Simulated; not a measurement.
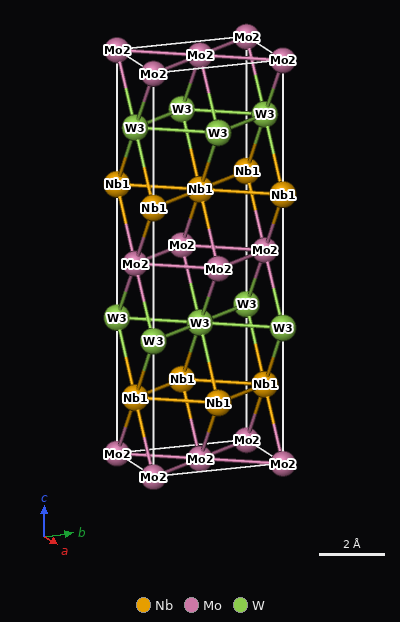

The input geometry (ball-and-stick view of the cell 4 times as large as that of the calculation, set on its symmetry axes, seen slightly off an axis; atoms are numbered from 1 in the order of the input).

# Run report: NbMoW, single-point calculation

System: NbMoW (Fmm2, 3 atoms in the cell).
Method: DFT, LDA, all-electron LAPW, scalar-relativistic.

The run did not end well. It belongs to a series of runs on one base structure; here: volume scaled by 0.85, LAPW. Figures and captions count atoms from 1; the log counts them from 0 in places.

### Input
```yaml
crystal:
  lattice:
    - [0.0, 2.1546383883, 6.450659626]
    - [1.5183863585, 0.0, 6.450659626]
    - [1.5183863585, 2.1546383883, 0.0]
  atoms:
    - { symbol: Nb, position: [0.3340691289, 0.3340691289, 0.6659308711] }
    - { symbol: Mo, position: [0.0014865829, 0.0014865829, 0.9985134171] }
    - { symbol: W, position: [0.6644432983, 0.6644432983, 0.3355567017] }
kpoints:
  mp_grid: { grid: [14, 14, 14] }
  band_path:
    path:
      - [0.0, 0.0, 0.0]
      - [0.5, 0.0, 0.5]
      - [0.0, -0.5, 0.5]
      - [-0.5, -0.5, 0.0]
      - [0.0, 0.0, 0.0]
      - [0.0, -0.3880040823, -0.3880040823]
      - [0.0, -0.6119959177, 0.3880040823]
      - [0.0, -0.5, 0.5]
      - [0.5, 0.0, 0.5]
    npoints: 6
scf:
  occupations: { method: fermi_dirac, width: 0.05 }
hamiltonian:
  xc: lda
  pseudopotentials: { kind: all_electron, lapw: { basis_error: 0.001 } }
output:
  forces: true
  stress: true
  eigenvalues: true
  populations: true
```

Launched with:
```bash
dft run input.yaml --threads 1 --pin off --max-ram 3072MiB --backend cpu --events-out ev --progress --plain --runs-dir out
```

### Output
```
Nb: projections on atomic orbitals take those of the free atom 1s2 2s2 2p6 3s2 3p6 3d10 4s2 4p6 4d4 5s1, of charge +0.00 (hamiltonian.pseudopotentials.projection_atoms)
Mo: projections on atomic orbitals take those of the free atom 1s2 2s2 2p6 3s2 3p6 3d10 4s2 4p6 4d5 5s1, of charge +0.00 (hamiltonian.pseudopotentials.projection_atoms)
W: projections on atomic orbitals take those of the free atom 1s2 2s2 2p6 3s2 3p6 3d10 4s2 4p6 4d10 4f14 5s2 5p6 5d4 6s2, of charge +0.00 (hamiltonian.pseudopotentials.projection_atoms)
LAPW: plane waves up to 9.124 Å⁻¹, error target 1.0e-3 eV per atom; small_component_spin mean_spin; Nb in spheres of 1.318 Å, 29 of its electrons in bands, Dirac shells []; Mo in spheres of 1.275 Å, 30 of its electrons in bands, Dirac shells []; W in spheres of 1.318 Å, 44 of its electrons in bands, Dirac shells [] (how accurate: hamiltonian.pseudopotentials.lapw.basis_error, Limitations)
Engine: dft, x86_64-unknown-linux-gnu
Pseudopotentials: kind: all_electron
Pseudopotential: Nb, LAPW, valence charge 29, lapw/all_electron/scalar/gaussian/Nb, Koelling and Harmon's equation, gaussian nucleus
Pseudopotential: Mo, LAPW, valence charge 30, lapw/all_electron/scalar/gaussian/Mo, Koelling and Harmon's equation, gaussian nucleus
Pseudopotential: W, LAPW, valence charge 44, lapw/all_electron/scalar/gaussian/W, Koelling and Harmon's equation, gaussian nucleus
Functional definition: SPW92
  exchange = slater_x
  correlation = pw_c
Crystal: 3 atoms, lattice volume = 42.208 Å³
Basis set: ecut = 317.16263778780586 eV, 537 PW (Γ), FFT grids on a1−a2, a2, a3, exchange–correlation at level 2
Bands: 62, of which v1, the nominal top of the filled ones, is band 52 counted from 1 (51 counted from 0)
Symmetry: 4 space group operations
Space group: Fmm2 (ITA 42), of the structure as read, at distance tolerance 3.5e-5 Å
k-points: 428 of 2744 (time reversal used)
Non-local potential: Nb, projectors of the file, none
Non-local potential: Mo, projectors of the file, none
Non-local potential: W, projectors of the file, none
Initial density: superposition of atomic densities (chi_scale 0.1, normalization cell, long waves kept (reshape's long-wave potential 0.22 eV rms))
Initial wavefunctions: plane waves of lowest kinetic energy (no species holds an atomic orbital)
Functional: x = slater, c = lda
iter 1 solved again at ethr=3.12e-3 eV; its pass at ethr=1.00e-1 eV (dr2=3.21e0 eV) is discarded
SCF iter   1: F=—  HF=-652849.418901 eV  |F-HF|=—  |Δ(HF+E_count)|=         —  Δρ=6.01e-2  dr2=3.21e0  ethr=3.12e-3  ⟨swp⟩=2.0  Hψ=160464  notcnv=0
preconditioner: auto → Kerker (q_TF=auto, 3.166 Å⁻¹)  [metal: Δε(μ)=0.004 eV  Ē_g=26.459 eV  σ=0.050 eV  W_gap=0.02  n_scr=28 (ndim 8)  ℏωp=40.0 eV  f_vac=0.000  D(μ)=1.00/eV (n_scr^D=4)]
iter 2 solved again at ethr=2.55e-4 eV; its pass at ethr=3.12e-3 eV (dr2=2.63e-1 eV) is discarded
SCF iter   2: F=—  HF=-652848.165032 eV  |F-HF|=—  |Δ(HF+E_count)|=    1.25e0  Δρ=2.33e-2  dr2=2.63e-1  ethr=2.55e-4  ⟨swp⟩=2.0  Hψ=134329  notcnv=0
SCF iter   3: F=—  HF=-652848.085428 eV  |F-HF|=—  |Δ(HF+E_count)|=   7.96e-2  Δρ=1.80e-2  dr2=2.19e-1  ethr=2.55e-4  ⟨swp⟩=2.0  Hψ=82587  notcnv=0
SCF iter   4: F=—  HF=-652848.063231 eV  |F-HF|=—  |Δ(HF+E_count)|=         —  Δρ=1.10e-2  dr2=6.09e-2  ethr=2.13e-4  ⟨swp⟩=2.0  Hψ=68836  notcnv=0
the basis was enlarged: its passes take 666.8 KiB over the memory plan, 1 of 1 planned eigensolver slots
SCF iter   5: F=—  HF=-652848.052583 eV  |F-HF|=—  |Δ(HF+E_count)|=   1.06e-2  Δρ=5.08e-3  dr2=1.63e-2  ethr=5.92e-5  ⟨swp⟩=2.0  Hψ=79077  notcnv=0
SCF iter   6: F=—  HF=-652848.051802 eV  |F-HF|=—  |Δ(HF+E_count)|=   7.81e-4  Δρ=1.55e-3  dr2=1.44e-3  ethr=1.58e-5  ⟨swp⟩=2.0  Hψ=79098  notcnv=0
SCF iter   7: F=—  HF=-652848.051573 eV  |F-HF|=—  |Δ(HF+E_count)|=   2.29e-4  Δρ=9.05e-4  dr2=6.63e-4  ethr=1.39e-6  ⟨swp⟩=2.0  Hψ=79103  notcnv=0
SCF iter   8: F=—  HF=-652848.051486 eV  |F-HF|=—  |Δ(HF+E_count)|=   8.70e-5  Δρ=4.21e-4  dr2=1.19e-4  ethr=6.44e-7  ⟨swp⟩=2.0  Hψ=79100  notcnv=0
```

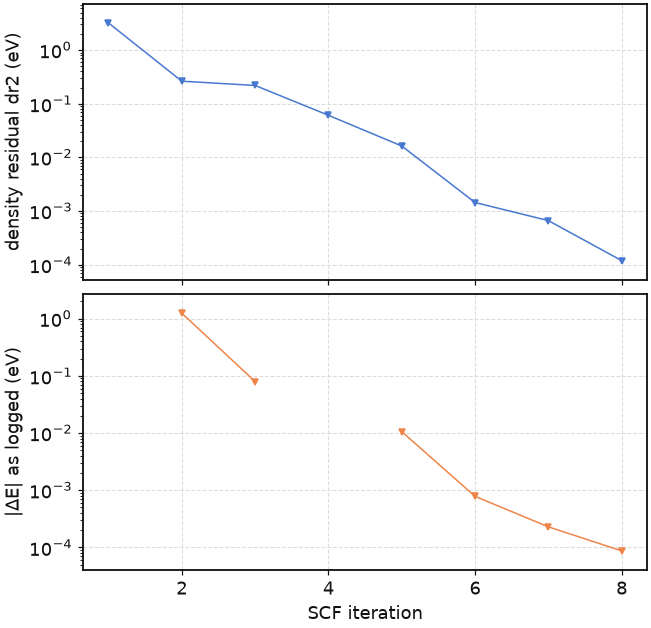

Convergence of the self-consistent field: density residual dr2 and size of the energy change against the SCF iteration. The run ended after 8 iterations.

### Outcome

```csv
quantity,value
outcome,stopped at the time limit
space group (tolerance 0.01 Å),Fmm2 (42)
hardware,"1 thread of AMD EPYC (Zen 3), 64 GiB of memory available, shared host"
wall time,12 min
peak memory,2.7 GiB
```

### Diagnosis

The run was cut off by its time limit, so the output is incomplete.
